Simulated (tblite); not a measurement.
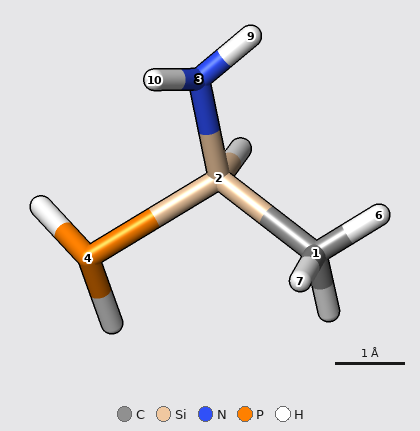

Fig. 1: The structure (stick view, seen at a tilt; atoms are numbered from 1 in the order of the input). Bond lengths as drawn: C–H 1.09 Å, C–Si 1.91 Å, H–N 1.01 Å, H–P 1.38 Å, H–Si 1.47 Å, N–Si 1.72 Å and P–Si 2.25 Å.

# Run report: CH8NPSi, property calculation

System: CH8NPSi.
Method: GFN1-xTB, R-SCC, in an applied electric field, GBSA solvent methanol (tblite 0.8.0).

The geometry comes from this level: GFN2-xTB.

## Input (calc.py)
```python
import json
import numpy as np
from tblite.interface import Calculator
from tblite.library import ffi
from tblite.interface import symbols_to_numbers

symbols = list(map(str, np.loadtxt("start.xyz", skiprows=2, usecols=0, dtype=str, ndmin=1)))
numbers = np.array(symbols_to_numbers(symbols))
positions = np.loadtxt("start.xyz", skiprows=2, usecols=(1, 2, 3), ndmin=2) / 0.52917721

xtb = Calculator("GFN1-xTB", numbers, positions, charge=0, uhf=0)
xtb.set("mixer-damping", 0.2)
xtb.add("electric-field", ffi.new("double[3]", [0.011, -0.0, 0.0036]))  # atomic units
xtb.add("gbsa-solvation", "methanol")
xtb.add("bond-orders")
xtb.add("molecular-multipoles")
wfn = xtb.singlepoint()

thr = 0.2
print(f"Total energy: {wfn.get('energy') * 2625.4996:.8f} kJ/mol")
eps = np.atleast_2d(wfn.get("orbital-energies")) * 27.211386
occ = np.atleast_2d(wfn.get("orbital-occupations"))
filled = occ.sum(axis=0) if eps.shape[0] == 1 else occ[0]
homo = np.nonzero(filled > 0.5)[0].max()
print("  MO   occupation   energy/eV")
for i in range(max(0, homo - 4), min(eps.shape[1], homo + 5)):
    print(f"{i + 1:4d} {filled[i]:10.4f} {eps[0, i]:12.4f}")
mu = wfn.get("dipole") * 2.541746
print(f"|mu|: {np.linalg.norm(mu):.4f} D, components " + " ".join(f"{c:.4f}" for c in mu))
q = wfn.get("charges")
print("atom     charge    atomic energy/Eh")
for i, (s, e) in enumerate(zip(symbols, wfn.get("energies"))):
    print(f"{s:<2}{i + 1:<3} {q[i]:9.4f} {e:14.6f}")
bo = wfn.get("bond-orders")
bo = bo[..., 0] if bo.ndim == 3 else bo
print("Wiberg-Mayer bond orders above {}:".format(thr))
for i in range(len(symbols)):
    for k in range(i):
        if bo[i, k] > thr:
            print(f"  {symbols[k]}{k + 1}-{symbols[i]}{i + 1}  {bo[i, k]:.3f}")
print("traceless quadrupole (xx xy yy xz yz zz, e bohr^2):", np.round(wfn.get("quadrupole"), 4))
out = {k: np.asarray(wfn.get(k)).tolist() for k in ("energy", "gradient", "charges", "dipole", "orbital-energies", "orbital-occupations", "bond-orders", "energies", "quadrupole")}
out.update(symbols=symbols, positions=(positions * 0.529177210903).tolist())
json.dump(out, open("results.json", "w"))
```

## File start.xyz
```
12

C     -0.425740     1.336570    -0.905070
Si    -0.168540    -0.032890     0.398800
N      1.296360     0.048860     1.304890
P     -0.020850    -1.995670    -0.689600
H     -1.408220     1.272750    -1.363000
H     -0.337120     2.321370    -0.457030
H      0.310450     1.267510    -1.701970
H     -1.245920     0.042270     1.397520
H      1.548530     0.904640     1.769690
H      2.119800    -0.420670     0.965750
H     -1.329900    -1.978450    -1.131450
H     -0.338850    -2.766300     0.411470
```

Machine: 1 thread of Intel Xeon (Sapphire Rapids), 192 GiB of memory available, shared host.

Launch command:
```bash
python calc.py
```

## What the program printed
```
------------------------------------------------------------
  cycle        total energy    energy error   density error
------------------------------------------------------------
      1     -14.15564674082  -1.4301114E+01   3.3646504E-01
      2     -14.17384430944  -1.8197569E-02   2.5768757E-01
      3     -14.17608302884  -2.2387194E-03   6.8548390E-02
      4     -14.17425649169   1.8265372E-03   4.5416546E-02
      5     -14.18303595168  -8.7794600E-03   1.8594430E-02
      6     -14.18533049940  -2.2945477E-03   4.3961828E-03
      7     -14.18534927276  -1.8773358E-05   1.9620921E-03
      8     -14.18535722568  -7.9529161E-06   1.0649941E-03
      9     -14.18536397974  -6.7540666E-06   3.7798587E-04
     10     -14.18536485847  -8.7872753E-07   7.6481380E-05
     11     -14.18536486921  -1.0739550E-08   6.2704845E-05
     12     -14.18536489475  -2.5538158E-08   4.9649109E-06
------------------------------------------------------------

 total:                                   0.013 sec
Total energy: -37243.66985701 kJ/mol
  MO   occupation   energy/eV
   9     2.0000     -12.6238
  10     2.0000     -12.4710
  11     2.0000     -12.0115
  12     2.0000     -10.7235
  13     2.0000     -10.5842
  14     0.0000      -4.9970
  15     0.0000      -4.8226
  16     0.0000      -4.2229
  17     0.0000      -3.4617
|mu|: 3.1404 D, components 2.5786 1.5119 0.9626
atom     charge    atomic energy/Eh
C 1     -0.2066      -2.188661
Si2      0.2532      -1.935501
N 3     -0.5228      -3.319442
P 4     -0.0902      -2.735513
H 5      0.0169      -0.517144
H 6      0.0485      -0.508705
H 7      0.0514      -0.508510
H 8     -0.0938      -0.538932
H 9      0.2469      -0.473193
H 10     0.2492      -0.474304
H 11     0.0032      -0.497962
H 12     0.0440      -0.487498
Wiberg-Mayer bond orders above 0.2:
  C1-Si2  1.015
  Si2-N3  1.360
  Si2-P4  1.146
  C1-H5  0.952
  C1-H6  0.948
  C1-H7  0.946
  Si2-H8  0.921
  N3-H9  0.895
  N3-H10  0.890
  P4-H11  0.942
  P4-H12  0.941
traceless quadrupole (xx xy yy xz yz zz, e bohr^2): [ 4.0863  2.4304 -1.0066  5.5571 -2.8894 -3.0797]
```

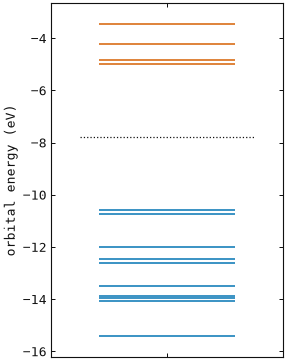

Fig. 2: Orbital energies near the frontier; the dotted line parts filled from empty levels, and levels within 0.02 eV of each other stand side by side. Highest filled −10.58 eV, lowest empty −5.00 eV, 5.58 eV apart.

## Key numbers

```csv
quantity,value
outcome,converged
total energy,−14.185365 hartree
basis functions,42
largest force,1.468 eV/Å
HOMO,−10.58 eV
LUMO,−5.00 eV
dipole moment,3.14 D
peak memory,0.067 GiB
```

## Remarks

Settings chosen away from the usual ones: damping; field; solvent; solvent_model.

Time and hardware: the tblite run behind this (12 atoms in its input) took 0.2 s (wall time) on one thread of Intel Xeon Platinum 8488C (Sapphire Rapids). The machine was shared with other jobs.
